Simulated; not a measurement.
System: LaScCl₆, space group Fm-3m (No. 225) (cell built by us, not taken from a database).

Starting cell:
```
CELL_PARAMETERS angstrom
0.00000 5.28627 5.28627
5.28627 0.00000 5.28627
5.28627 5.28627 0.00000
ATOMIC_POSITIONS crystal
La 0.00000 0.00000 0.00000
Sc 0.50000 0.50000 0.50000
Cl 0.26364 0.73636 0.73636
Cl 0.73636 0.26364 0.26364
Cl 0.73636 0.26364 0.73636
Cl 0.26364 0.73636 0.26364
Cl 0.73636 0.73636 0.26364
Cl 0.26364 0.26364 0.73636
```

How it was computed, with an electronic-structure code: elastic stress-strain coefficients at zero temperature from small strains of the given cell, Voigt order xx yy zz yz xz xy, Cartesian axes of the cell vectors; plane waves with PAW datasets, Γ-centred k mesh. Level: PBE, no spin polarisation.

```json
{"setting": "wave cutoff", "value": "420 eV"}
{"setting": "k mesh", "value": "4×4×4"}
{"setting": "occupations", "value": "fixed"}
{"setting": "ions", "value": "relaxed"}
{"setting": "strain amplitude", "value": "0.002"}
```

What does the calculation give for the sound velocities against the direction of travel in the xy and xz planes, from the elastic constants and the density?

Along x the longitudinal wave runs at 6.39 km/s and the transverse ones at 1.64 and 1.64 km/s, the same along y and z; along x + y they run at 4.98, 4.32 and 1.64 km/s (density 2.23 g/cm³). Over all directions E runs from 17.0 to 89.7 GPa, a ratio of 5.3, a strong anisotropy. E is 89.7 GPa along x, y and z alike, and 17.0 GPa along the body diagonal x + y + z. The Hill averages are K = 35.4 GPa and G = 14.7 GPa, Poisson's ratio 0.32; K/G = 2.41.

Stiffness matrix C (GPa), Voigt order:
```csv
,xx,yy,zz,yz,xz,xy
xx,90.9,7.6,7.6,0.0,0.0,0.0
yy,7.6,90.9,7.6,0.0,0.0,0.0
zz,7.6,7.6,90.9,0.0,0.0,0.0
yz,0.0,0.0,0.0,6.0,0.0,0.0
xz,0.0,0.0,0.0,0.0,6.0,0.0
xy,0.0,0.0,0.0,0.0,0.0,6.0
```

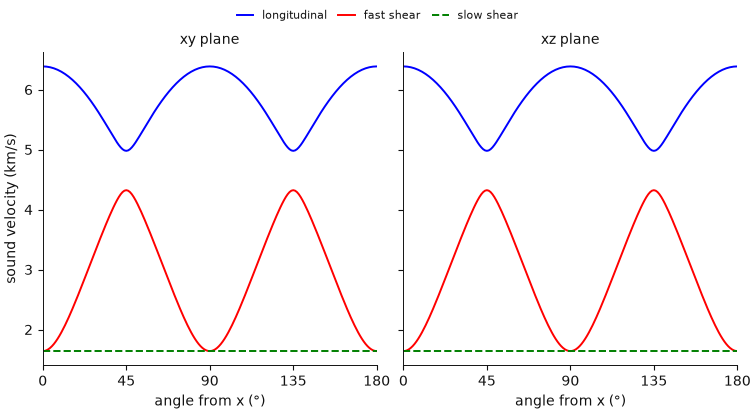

Note: cell is a saddle point at the zone centre.

Run time: the PBE elastic-constant run behind this (8 atoms in its input) took 3.6 min on one thread of Arm Neoverse V1, with a peak memory of 0.65 GiB. The command was `dft run input.yaml --threads 1 --pin off --max-ram 2560MiB --backend cpu --events-out ev --progress --plain --runs-dir out`. The host was shared, so the time is rough. The program was a development build.
